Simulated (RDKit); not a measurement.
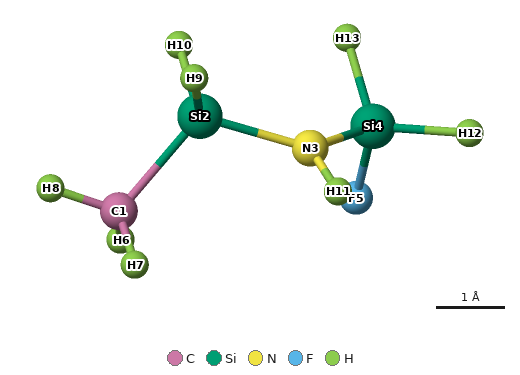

*The input geometry (ball-and-stick view, seen at a tilt; atoms are numbered from 1 in the order of the input).*

Bond lengths as drawn: C–H 1.09 Å, C–Si 1.86 Å, F–Si 1.60 Å, H–N 1.01 Å, H–Si 1.48 to 1.49 Å and N–Si 1.70 to 1.74 Å.

# Single-point calculation, with input and output: CH8FNSi2

System: CH8FNSi2.
Method: UFF (RDKit 2026.09.1).

The geometry comes from this level: PBE0-D4/def2-TZVP.

**The input (ff.py)**
```python
# UFF energy with RDKit
import json
import numpy as np
from rdkit import Chem
from rdkit.Chem import AllChem

molecule = Chem.MolFromMolFile("mol.sdf", removeHs=False)
symbols = [a.GetSymbol() for a in molecule.GetAtoms()]
start = molecule.GetConformer().GetPositions().copy()

ff = AllChem.UFFGetMoleculeForceField(molecule)
e = ff.CalcEnergy()
g = np.array(ff.CalcGrad()).reshape(-1, 3)
print(f"UFF energy {e:.5f} kcal/mol, gradient norm {np.linalg.norm(g):.4f} kcal/mol/angstrom")
json.dump(dict(symbols=symbols, start=start.tolist(), energy=e, gradient=g.tolist()), open("results.json", "w"))
```

**File mol.sdf**
```

     RDKit          3D

 13 12  0  0  0  0  0  0  0  0999 V2000
   -1.7890    1.0410    0.5739 C   0  0  0  0  0  0  0  0  0  0  0  0
    0.0178    0.6744    0.8476 Si  0  0  0  0  0  4  0  0  0  0  0  0
    0.5045   -0.8572    0.1860 N   0  0  0  0  0  0  0  0  0  0  0  0
    1.4205   -1.1530   -1.2200 Si  0  0  0  0  0  4  0  0  0  0  0  0
    0.5204   -1.1763   -2.5471 F   0  0  0  0  0  0  0  0  0  0  0  0
   -2.0238    1.0565   -0.4929 H   0  0  0  0  0  0  0  0  0  0  0  0
   -2.4203    0.2862    1.0500 H   0  0  0  0  0  0  0  0  0  0  0  0
   -2.0526    2.0133    0.9991 H   0  0  0  0  0  0  0  0  0  0  0  0
    0.3006    0.6911    2.3097 H   0  0  0  0  0  0  0  0  0  0  0  0
    0.8659    1.6895    0.1696 H   0  0  0  0  0  0  0  0  0  0  0  0
    0.1001   -1.6753    0.6214 H   0  0  0  0  0  0  0  0  0  0  0  0
    2.0442   -2.4930   -1.1283 H   0  0  0  0  0  0  0  0  0  0  0  0
    2.3971   -0.0585   -1.4036 H   0  0  0  0  0  0  0  0  0  0  0  0
  2  1  1  0
  3  2  1  0
  4  3  1  0
  5  4  1  0
  6  1  1  0
  7  1  1  0
  8  1  1  0
  9  2  1  0
 10  2  1  0
 11  3  1  0
 12  4  1  0
 13  4  1  0
M  END
$$$$
```

Hardware: 1 thread of Arm Neoverse V1, 24 GiB of memory available, shared host.

Run as:
```bash
python ff.py
```

**What the program printed**
```
UFF energy 21.20659 kcal/mol, gradient norm 122.4471 kcal/mol/angstrom
```

**Results in brief**

```json
{"quantity": "outcome", "value": "converged"}
{"quantity": "total energy", "value": "0.033795 hartree"}
{"quantity": "largest force", "value": "3.063 eV/Å"}
{"quantity": "peak memory", "value": "0.074 GiB"}
```

Run time: the RDKit run behind this (13 atoms in its input) took 0.2 s of wall time on one thread of Arm Neoverse V1. The machine was shared with other jobs.
